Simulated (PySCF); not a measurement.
**C₅H₉NO₂Si (SMILES C=NC(=C)O[SiH2]C(C)=O): density, localisation and related maps**

```xyz
18

C    -1.2613    1.6324   -0.4000
N    -0.8782    0.4730   -0.6971
C    -1.5496   -0.6797   -0.3067
C    -2.8733   -0.8331   -0.3121
O    -0.7179   -1.6970   -0.0164
Si    0.9119   -1.5882   -0.1079
C     1.4886    0.0394    0.7594
C     2.5311    0.8843    0.0777
O     0.9928    0.3628    1.8162
H    -2.1274    1.8540    0.2239
H    -0.6898    2.4691   -0.7755
H    -3.3121   -1.7872   -0.0904
H    -3.5274   -0.0211   -0.5677
H     1.3676   -1.5574   -1.4968
H     1.2780   -2.7692    0.6571
H     2.1819    1.1350   -0.9212
H     2.7344    1.7913    0.6429
H     3.4420    0.2979   -0.0237
```

Geometry: GFN2-xTB.

The calculation used PBE0/pcSseg-1, SCF density, gas phase, non-relativistic (PySCF).

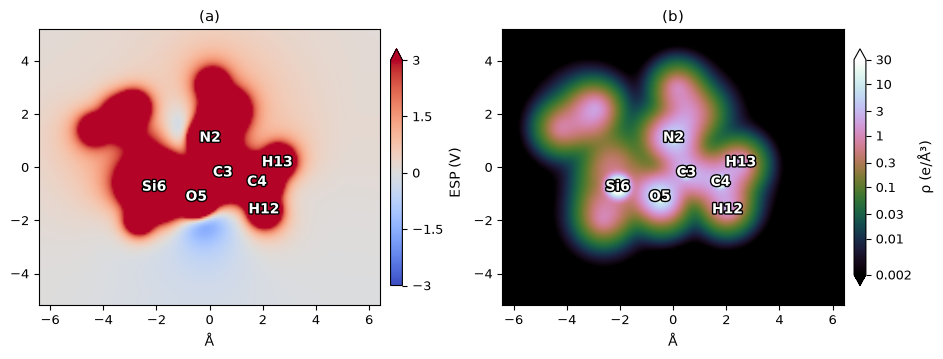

Figure 1. (a) electrostatic potential; (b) total electron density on the plane of atoms C3, C4 and H12.

### What do the fields say about this system?

The plane passes through N, C, O, Si and H nuclei. C–C (1.33 Å): ρ is about 2.3 e/Å³ halfway. Si–O (1.64 Å): the density is about 1.1 e/Å³ at the midpoint. C–H (1.07 Å): ρ is about 2 e/Å³ halfway. C–O (1.35 Å): ρ is about 2.4 e/Å³ halfway, with its minimum of 2 e/Å³ about 0.5 Å from C. In this plane, outside the dense part of the molecule, the potential is most negative (−1.5 V) near O5.

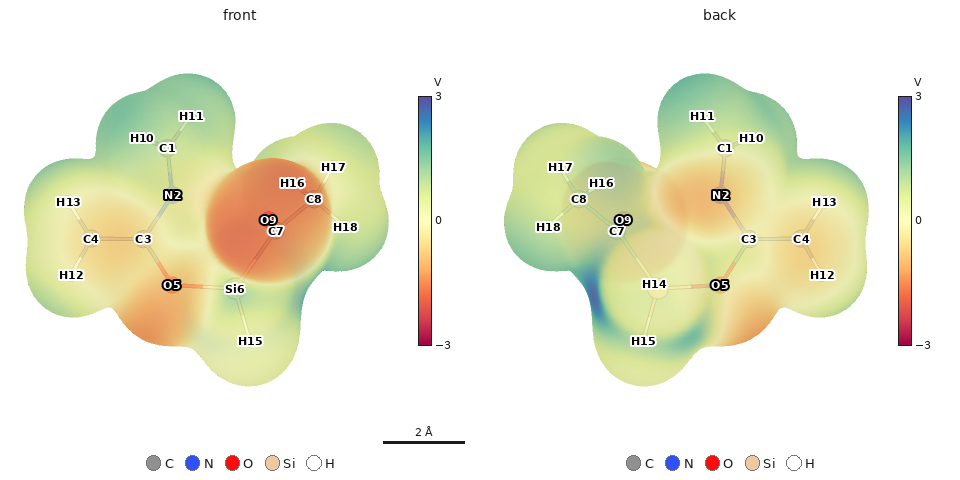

Figure 2. The electrostatic potential painted on the density surface at 0.004 e/bohr³, seen from the front and from behind; red is negative and blue positive.

### Describe the electrostatic potential map.

The most negative region (about −1.9 V) lies over O9, the most positive (about +2.5 V) over Si6. O9 is a likely acceptor of a hydrogen bond.

The PBE0/pcSseg-1 NMR shielding run behind this (18 atoms in its input) needed 28 s of wall time on one thread of AMD EPYC 9R45, with a peak memory of 0.92 GiB. The host was shared with other jobs.
